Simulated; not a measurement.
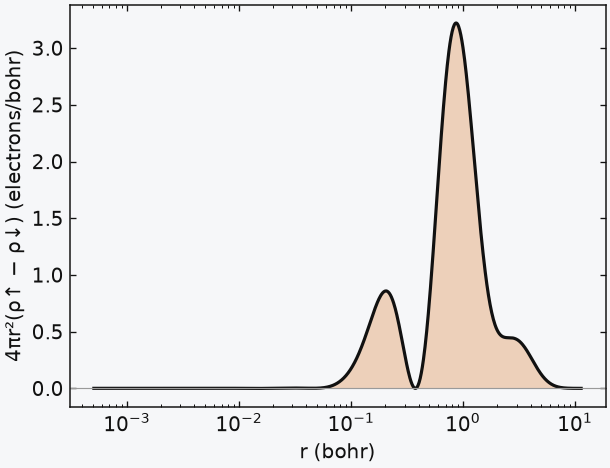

System: Es⁺ (Z = 99, 98 electrons), configuration [Rn] 5f11 7s1 (high spin). Level of theory: scalar-relativistic Kohn-Sham, PBE, spin-polarised, spherical densities, finite nucleus. Computed with the in-house radial solver.

The plot shows the radial spin density.

### Read the plot.

The curve integrates to 4 unpaired electrons, held by 5f (+3) and 7s (+1). Its largest value, 3.22 electrons/bohr, lies near r = 0.86 bohr. Regions of the opposite sign are negligible.

The run behind this took 0.33 s of wall time on one thread (processor not recorded).
